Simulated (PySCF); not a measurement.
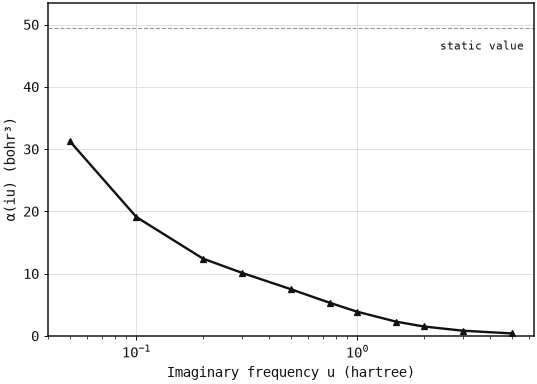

Dipole polarisability at imaginary frequency of Br⁺ ([Ar] 3d¹⁰ 4s² 4p³ 4d). Coupled response at the wB97X-V level; PySCF, def2-QZVPPD, non-relativistic, unrestricted single determinants, no spin-orbit coupling.

**What follows from the curve?**

The static dipole polarisability is 49.5 bohr³; α(iu) falls to half of it near u = 0.072 hartree. The Casimir–Polder integral gives C₆ = 185 hartree bohr⁶ for two such species.
